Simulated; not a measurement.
# Soft modes of Tl₂Se

Tl₂Se in the cubic space group Pn3̄m; a = 6.873 Å. The phonons were computed with PBEsol by density-functional perturbation theory on 2 × 2 × 2 wavevectors (a plane-wave cutoff of 420 eV and 6 × 6 × 6 k-points), at the computed lattice constants.

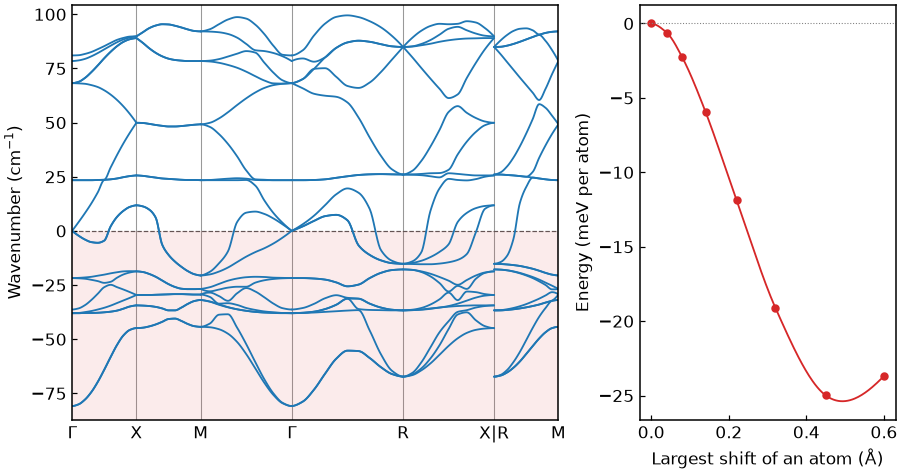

Imaginary frequencies are drawn below zero, as usual. 11 branches dip below zero; the softest mode has 80.9i cm⁻¹, at Γ. In the harmonic approximation the energy therefore falls when the atoms are displaced along that mode, so this structure of Tl₂Se isn't a minimum of the energy with PBEsol. The right-hand panel shows the energy as the atoms are moved along this pattern in the fixed cell: it falls to −25.0 meV per atom at a shift of about 0.45 Å and then rises again, one side of a double well. Interpolated over the whole Brillouin zone, roughly 52 % of the modes are imaginary. Vibrations at finite temperature, which this calculation leaves out, can still hold such a structure together.

The structure was drawn up for calculations; no measured crystal of this kind stands behind it.

Run time: 4.4 min on 8 threads of Arm Neoverse V2, shared host (DFPT phonons, PBEsol, Tl2Se, 6 atoms, k-mesh 6×6×6, cutoff 420 eV, q-mesh 2×2×2).
